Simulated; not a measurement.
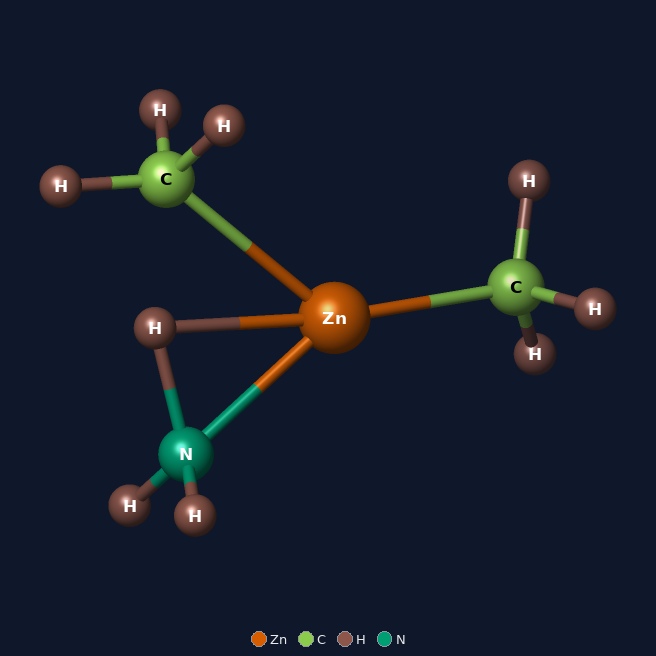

Geometry: start. Level of theory: RKS PBE0-D4/def2-SVP.

**Give the dipole moment at this level.**

1.85 D.

The PBE0-D4/def2-SVP run behind this (13 atoms in its input) took 64 s (wall time) on 8 threads of Arm Neoverse V1. The host was shared, and the program was a development build.
